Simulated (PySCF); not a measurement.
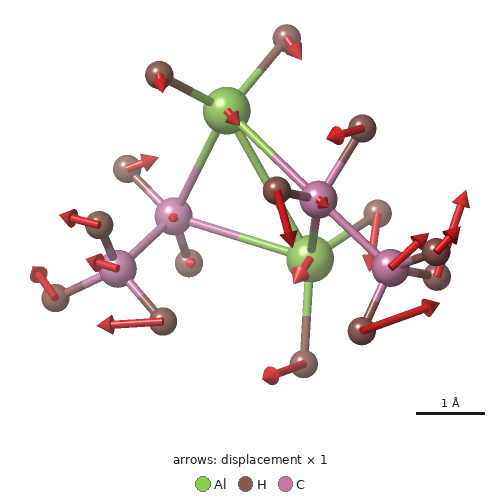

This is a relaxation of C4H14Al2. The starting structure is drawn; red arrows show the displacements, at their true length. The two geometries are superimposed by the best rigid fit.

A ball-and-stick model, seen at a tilt.

The start comes from GFN2-xTB. Its atoms were then displaced at random by about 0.03 Å.

Level of theory: PBE0-D3(BJ)/def2-SVP geometry optimisation, gas phase (PySCF). 

**Atoms of which element are displaced furthest, and by how much?**

Hydrogen: up to 1.40 Å, against 0.80 Å for carbon.

**What happened in the run?**

The energy falls by 1.296 eV in 28 geometry steps. An H atom moves most after the best rigid fit: 1.40 Å. Largest moves by element: H 1.40 Å, C 0.80 Å, Al 0.57 Å. Some distances before and after: C–H 1.240 → 1.112 Å, Al–H 1.462 → 1.588 Å, Al–Al 2.633 → 2.531 Å, Al–H 1.683 → 1.589 Å. Bond angles that change, for instance: Al–C–H 138.9° → 98.2°, Al–C–H 112.5° → 143.0°, Al–C–C 157.7° → 135.2°. Among other motions, torsion angles change about Al–C by about 20°. The run took 5.8 min on 1 thread of Arm Neoverse V1, on a shared host.
